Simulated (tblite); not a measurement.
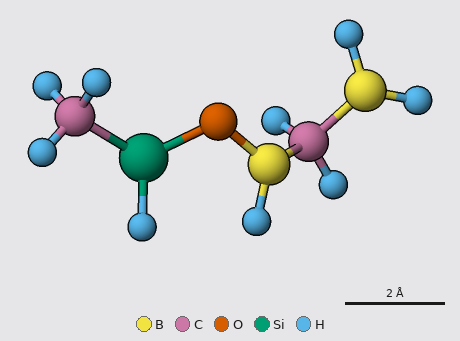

C$_{2}$H$_{10}$B$_{2}$OSi, before the relaxation. A ball-and-stick model, seen at a tilt.

Method: tblite, GFN2-xTB geometry optimisation, gas phase.

```xyz
16

B     3.1734    0.3626    0.8526
C     2.1178   -0.4894   -0.0055
B     0.7909   -0.7602    0.8317
O    -0.2423    0.2917    0.9966
Si   -1.6206   -0.1993    0.0978
C    -3.0906    0.9033    0.3408
H     4.2892   -0.0291    0.8531
H     3.0781    1.5491    0.7038
H     1.8912    0.0120   -0.9451
H     2.6122   -1.4559   -0.2469
H     0.3560   -1.8674    0.7206
H    -1.1995   -0.1655   -1.3235
H    -2.0523   -1.5656    0.4209
H    -4.0123    0.3042    0.5021
H    -2.8919    1.5392    1.2439
H    -3.2067    1.5794   -0.5194
```

> Where does the relaxation end?

After 169 geometry steps the energy has fallen by 1.807 eV. The atom that moves furthest after the best rigid fit is H16 (2.18 Å). Largest moves by element: H 2.18 Å, O 1.49 Å, B 1.23 Å, C 0.99 Å, Si 0.47 Å. Near-neighbour distances that change, for instance: B3–O4 1.484 → 1.316 Å, O4–Si5 1.717 → 1.622 Å, B1–C2 1.605 → 1.556 Å, Si5–C6 1.854 → 1.896 Å. Bond angles that change, for instance: B3–O4–Si5 107.3° → 150.9°, O4–Si5–H13 112.8° → 102.5°, C2–B3–H11 114.3° → 120.9°. Among other motions, groups turn about O4–Si5 by about 95°, Si5–C6 by about 45°. Cost: 1.6 s on 1 thread of Arm Neoverse N1 (shared host).

Final geometry:

```xyz
16

B     2.1111    0.8231    0.4267
C     1.9772   -0.6424   -0.0781
B     0.8439   -1.2933    0.8509
O    -0.4346   -1.1318    0.5824
Si   -1.6264   -0.4616   -0.2904
C    -2.1629    1.1199    0.6067
H     2.8370    1.0822    1.3084
H     1.4532    1.6728   -0.0396
H     1.6365   -0.6954   -1.1111
H     2.8951   -1.2153    0.0296
H     1.1312   -1.9234    1.8052
H    -1.1960   -0.1624   -1.6630
H    -2.6504   -1.5087   -0.2851
H    -3.0239    1.5700    0.1225
H    -2.4344    0.9176    1.6401
H    -1.3641    1.8578    0.6183
```

The end point in the same view:

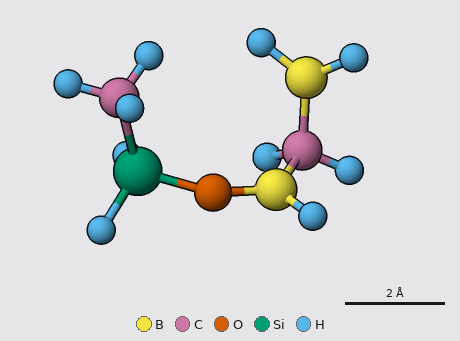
